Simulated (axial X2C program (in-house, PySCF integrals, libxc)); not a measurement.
Relativistic diatomic calculation, with input and output: FrLi

FrLi, single determinant with Ω = 0. Computed at this level: PBE0, two-component X2C with atomic mean-field Coulomb and Gaunt terms, Fr dyall-cv3z, Li dyall-cv3z (cores contracted) (axial X2C program (in-house, PySCF integrals, libxc)).

**Summary**

| quantity | value |
| --- | --- |
| outcome | converged |
| bond length rₑ | 3.717 Å |
| ωₑ | 180.6 cm⁻¹ |
| energy at the minimum | −24288.09847 hartree |
| depth below the fragments | 0.59 eV |
| hardware | 1 thread of Arm Neoverse V2, 24 GiB of memory available, shared host |
| wall time | 5.3 s |
| peak memory | 0.71 GiB |

**The input**
```
{"zs": [87, 3], "q": 0, "bas": ["dyall-cv3z", "dyall-cv3z"], "levels": ["PBE0", "HF", "PBE"], "cc": true, "r0": 3.56, "thr": -2.0, "nmax": 90, "npts": 10, "nst": 2, "ntry": 6}
```

The line is the task of a batch: nuclear charges, charge, bases, the levels to run, a first guess of the distance and further settings. This report covers PBE0 with spin-orbit coupling. The log is that of the reference distance 3.718 Å, started from orbitals converged before.

Launched within a batch (the task file carries these settings):
```bash
python <driver script> task.json out
```

**Output**
```
two-component X2C + atomic mean field  PBE0
basis functions 222  fitting functions 1112  grid points 5090
iter        total energy     max residual
   1     -24288.098470488     5.58e-05
   2     -24288.098470488     1.12e-06
converged
one-electron -33127.82953336  Coulomb 9268.28199821  exact exchange -108.50910962  xc functional -332.21629257  nuclear repulsion 37.14772782  atomic mean-field constant -24.97326097
```

**The points of the curve**

```
R (Å)    E (hartree)  dipole (D; origin at the first atom, positive when the second is positive)  highest filled (eV)  lowest empty (eV)
3.235  −24288.093934                                                                       −3.46                −3.24              −1.14
3.383  −24288.096471                                                                       −3.62                −3.21              −1.17
3.495  −24288.097632                                                                       −3.75                −3.18              −1.19
3.607  −24288.098273                                                                       −3.89                −3.16              −1.21
3.718  −24288.098470                                                                       −4.03                −3.14              −1.24
3.848  −24288.098227                                                                       −4.19                −3.11              −1.28
3.978  −24288.097588                                                                       −4.36                −3.08              −1.31
4.146  −24288.096301                                                                       −4.57                −3.05              −1.36
4.350  −24288.094229                                                                       −4.82                −3.01              −1.42
4.647  −24288.090620                                                                       −5.16                −2.97              −1.50
```

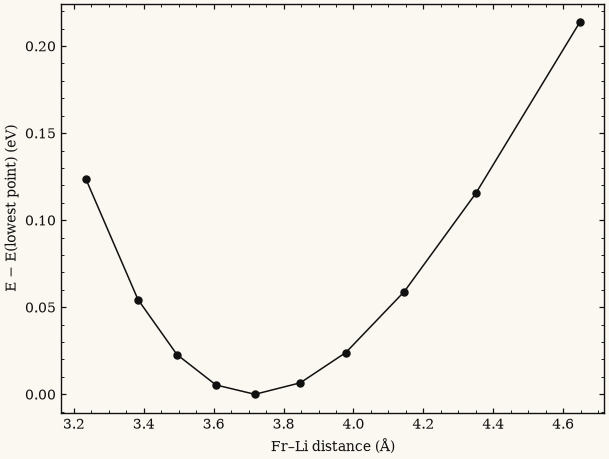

*Energy at 10 bond lengths, for one set of occupations held fixed; the line joins the points.*

A polynomial of degree 6 through 9 points gives rₑ = 3.717 Å, ωₑ = 180.6 cm⁻¹, ωₑxₑ = 1.0 cm⁻¹ and Bₑ = 0.1793 cm⁻¹. The minimum lies 0.59 eV below Fr + Li, each computed as one determinant at the same level.

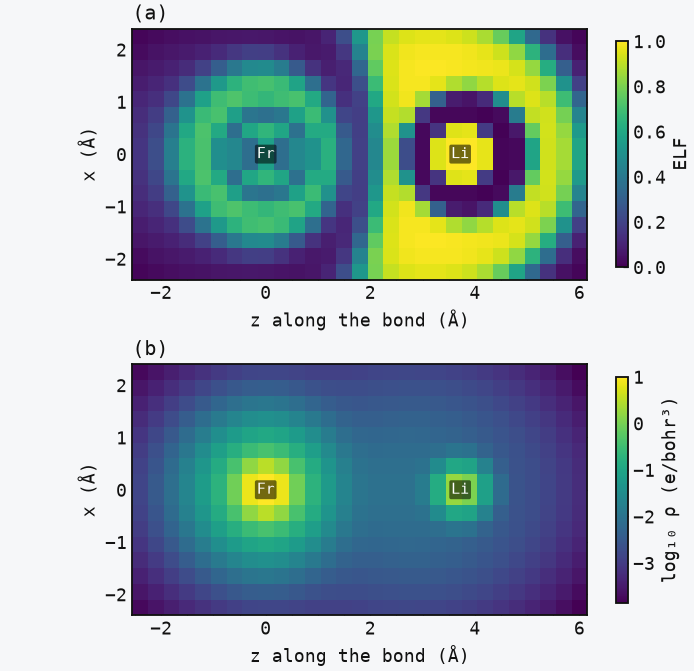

*(a) electron localisation function; (b) electron density on a logarithmic scale, in a plane that holds the axis, at 3.72 Å, on points 0.3 Å apart (one half computed, the other mirrored); the structure near the nuclei is finer than these points.*

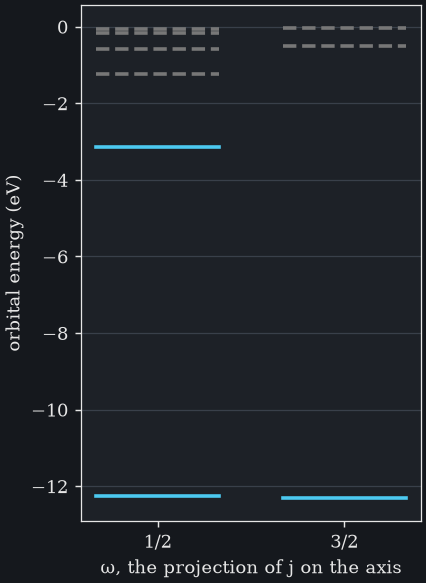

*Orbital energies near the frontier at 3.72 Å, filled (solid) and empty (dashed); the Kramers partners at −ω are degenerate and not drawn.*

The highest filled spinor (1/2; 49 % Li s, 38 % Fr s) lies at −3.14 eV, the lowest empty one (1/2; 31 % Fr s, 28 % Fr p) at −1.24 eV.
